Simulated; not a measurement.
# Atomic calculation, with input and output: Hs³⁺

- system: the hassium ion Hs³⁺ in the configuration [Rn] 5f14 6d4 7s1.
- method: scalar-relativistic Kohn-Sham, r2SCAN, spin-unpolarised, spherical densities, finite nucleus (the in-house radial solver)

**Input**
```
Z 108
configuration [Rn] 5f14 6d4 7s1
relativity scalar-relativistic
functional r2scan,r2scan
spin unpolarised
nucleus finite rms 5.9666 fm
c 137.035999084
```

Energies in input and log are in hartree, lengths in bohr (the nuclear radius in fm).

**The program's output**
```
1s      1   2.0000       -6406.64116888
2s      1   2.0000       -1283.58584357
2p      1   6.0000        -989.12980967
3s      1   2.0000        -341.84689377
3p      1   6.0000        -262.64288084
3d      1  10.0000        -210.58464653
4s      1   2.0000         -96.60341335
4p      1   6.0000         -70.87996179
4d      1  10.0000         -50.95846737
4f      1  14.0000         -31.92400762
5s      1   2.0000         -24.86782305
5p      1   6.0000         -16.47505865
5d      1  10.0000          -9.35130102
5f      1  14.0000          -2.78784751
6s      1   2.0000          -5.08524195
6p      1   6.0000          -2.93446255
6d      1   4.0000          -1.25370075
7s      1   1.0000          -1.22186080
Etot -42528.3829275942
Ekin 54626.28560172455
Encl -111732.38380184816
Eh 15212.700729154101
Exc -634.9854566246863
err 5.361573393053652e-06
it 11
```

**Slater integrals of the outer shells (hartree)**

```csv
integral,value
"F0(7s,7s)",0.3790
"F0(7s,6d)",0.4211
"G2(7s,6d)",0.1490
"F0(7s,5f)",0.4799
"G3(7s,5f)",0.0248
"F0(7s,6p)",0.4537
"G1(7s,6p)",0.0558
"F0(6d,6d)",0.5018
"F2(6d,6d)",0.2697
"F4(6d,6d)",0.1814
"F0(6d,5f)",0.6232
"F2(6d,5f)",0.1897
"F4(6d,5f)",0.0956
"G1(6d,5f)",0.0711
"G3(6d,5f)",0.0621
"G5(6d,5f)",0.0495
"F0(6d,6p)",0.5731
"F2(6d,6p)",0.2828
"G1(6d,6p)",0.3173
"G3(6d,6p)",0.2002
```

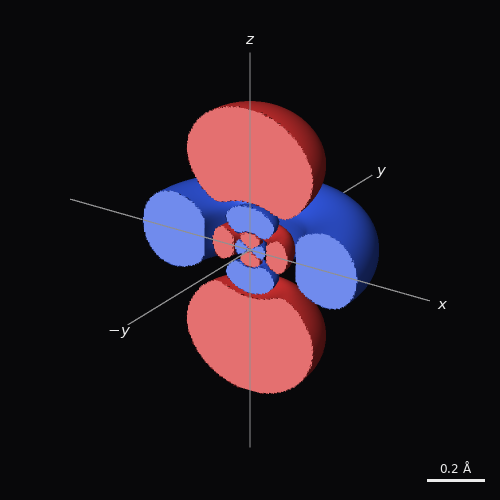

*One occupied orbital is shown. The surface of constant |ψ| that holds about 85 % of the electron is drawn, red where ψ is positive and blue where it is negative, with the half in front of the xz plane cut away and the cut face painted. The radial function comes from the spherical calculation and is multiplied by a real spherical harmonic; the overall sign is chosen so that the largest lobe of P(r) is positive; at the scalar-relativistic level it is the large component.*

It is 5d(z²). It has two nodal cones about z and 2 radial nodes, at r = 0.126 and 0.332 bohr. The outermost maximum of P² lies at 0.590 bohr, ⟨r⟩ = 0.637 bohr, 90 % of the charge lies within 0.920 bohr, and the eigenvalue is −254.5 eV, with 10 electrons in the shell.

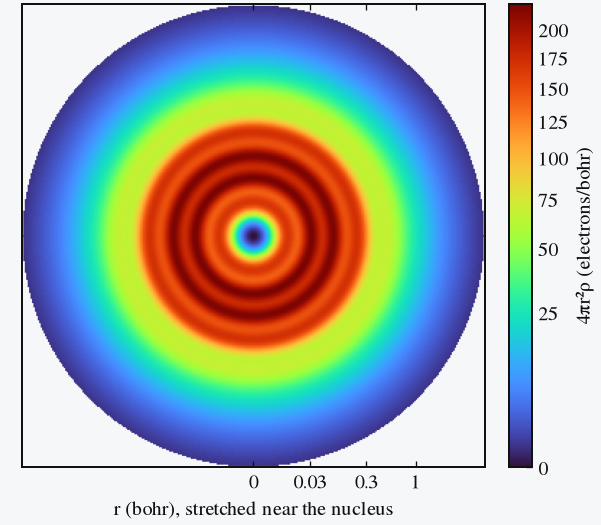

*The radial density 4πr²ρ as a disc about the nucleus, with the radius drawn as r to the power 0.3.*

There are 5 maxima, at r = 0.00586, 0.0330, 0.0956, 0.225 and 0.521 bohr, parted by minima at 0.0132, 0.0587, 0.163 and 0.437 bohr, inside which lie 1.8, 10.6, 30.3 and 62.9 electrons. The outermost maximum rises little above the minimum before it. The configuration has 7 principal shells, so not every shell has a maximum of its own.

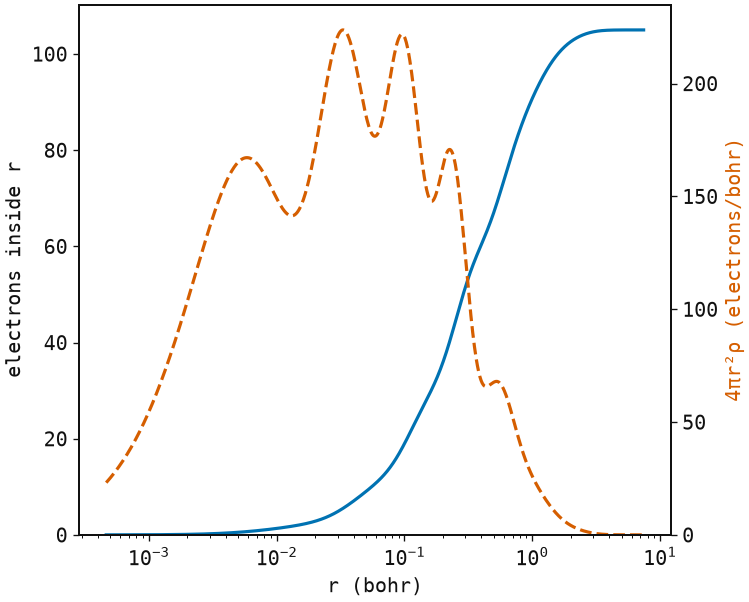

*The number of electrons inside radius r (solid) and the radial density 4πr²ρ (dashed).*

The count levels off at 105 electrons. Half of them lie within 0.308 bohr, 90 % within 1.17 bohr and 99 % within 2.48 bohr. The radial density has minima at 0.0132, 0.0587, 0.163 and 0.437 bohr, where the count stands at 1.8, 10.6, 30.3 and 62.9; these part the shells that the density resolves.

**Results in brief**

| quantity | value |
| --- | --- |
| outcome | converged |
| total energy | −42528.3829 hartree |
| kinetic energy | 54626.2856 hartree |
| electron–nucleus energy | −111732.3838 hartree |
| Hartree energy | 15212.7007 hartree |
| exchange–correlation energy | −634.985457 hartree |
| radius at density 0.001 e/bohr³ | 3.76 bohr |
| SCF iterations | 11 |
| hardware | 1 CPU thread, shared host |

Run time: the run behind this needed 0.18 s of wall time on one thread (processor not recorded).
